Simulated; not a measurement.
# TaC/WSe₂/Mg, plane by plane

A film of WSe₂ between TaC and Mg, with empty space beyond the electrodes. The atoms were relaxed with PBE with D3(BJ) dispersion.

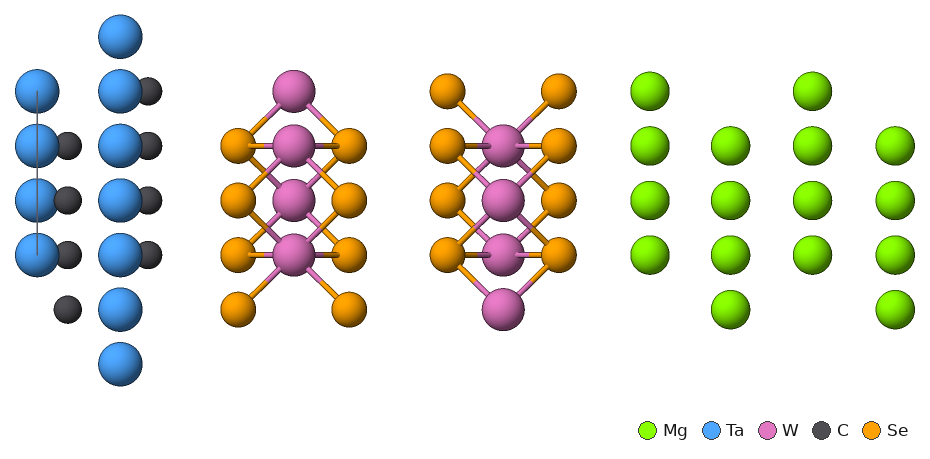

Left to right the picture shows four planes of TaC, six planes that each hold W or Se, and four planes of Mg. From its first to its last plane the WSe₂ film measures 9.70 Å. Next to it the electrodes' nearest planes stand 2.72 Å away on the left and 2.75 Å on the right. To share one net in the plane, the materials are stretched (+) or compressed (−) along the interface: TaC by +4.2 % and Mg by +3.5 %.

```
plane  atoms  distance to the next (Å)
    1   1 Ta                      0.92
    2    1 C                      1.59
    3   1 Ta                      0.84
    4    1 C                      2.72
    5   1 Se                      1.68
    6    1 W                      1.67
    7   1 Se                      2.97
    8   1 Se                      1.68
    9    1 W                      1.68
   10   1 Se                      2.75
   11   1 Mg                      2.44
   12   1 Mg                      2.48
   13   1 Mg                      2.50
   14   1 Mg
```

Cost of the run (relaxation of atoms, PBE+D3(BJ), Mg2TaWCSe2, 14 atoms, k-mesh 8×8×1, cutoff 420 eV): 83 s of wall time on 4 threads of Intel Xeon Platinum 8488C (Sapphire Rapids), shared host.
